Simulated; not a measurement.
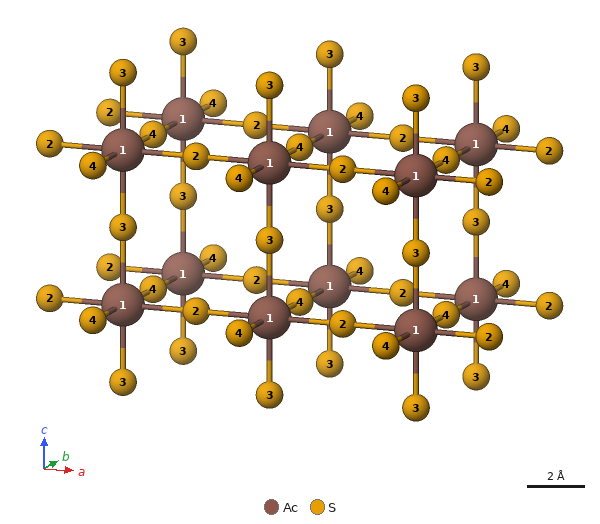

Reference structure: crystalline AcS₃ (built on the ReO3 type). Style: ball-and-stick. Shown: the cell of the calculation, repeated 2 × 1 × 1 with one cell outlined, slightly off an axis.

Computed with DFT PBEsol, scalar-relativistic, plane waves, PAW. (plane-wave cutoff 600 eV; k-point mesh 6 × 6 × 6; occupations gaussian; smearing width 0.05 eV; no spin polarisation)

Change: The cell is strained by +0.5 % along [1 0 1], −0.5 % along [1 0 −1], none along the third axis (volume 0.0 %), the atoms keeping their fractional coordinates. No relaxation follows.

Input
```yaml
crystal:
  lattice:
    - [5.6517340431, 0.0, 0.0282586702]
    - [0.0, 5.6517340431, 0.0]
    - [0.0282586702, 0.0, 5.6517340431]
  atoms:
    - { symbol: Ac, position: [0.0, 0.0, 0.0] }
    - { symbol: S, position: [0.5, 0.0, 0.0] }
    - { symbol: S, position: [0.0, 0.0, 0.5] }
    - { symbol: S, position: [0.0, 0.5, 0.0] }
basis:
  ecutwfc: 600
  ecutrho_ratio: 5
kpoints:
  mp_grid: { grid: [6, 6, 6] }
hamiltonian:
  xc: pbesol
scf:
  occupations: { method: gaussian, width: 0.05 }
output:
  forces: true
  stress: true
  eigenvalues: true
```

Launched with:
```bash
dft run input.yaml --threads 4 --pin off --max-ram 4096MiB --backend cpu --events-out ev --progress --plain --runs-dir out
```

Question: What does the calculation give for the changed structure?

Answer: The space group (tolerance 0.01 Å) goes from Pm-3m (No. 221) to Cmmm (No. 65). The energy changes by less than 1 meV per atom. The pressure goes from 0.0 to 0.0 GPa. The principal stresses (compression positive) are 0.1 GPa along [1 0 1] and none across it. All forces vanish by symmetry. Both are metals.

Cost: of two timed runs behind this (PBEsol single point; inputs of 4 atoms), the shorter needed 2.9 s of wall time and the longer 7 s, on 4 threads of Arm Neoverse V2. The hosts were shared with other jobs. The program was a development build.
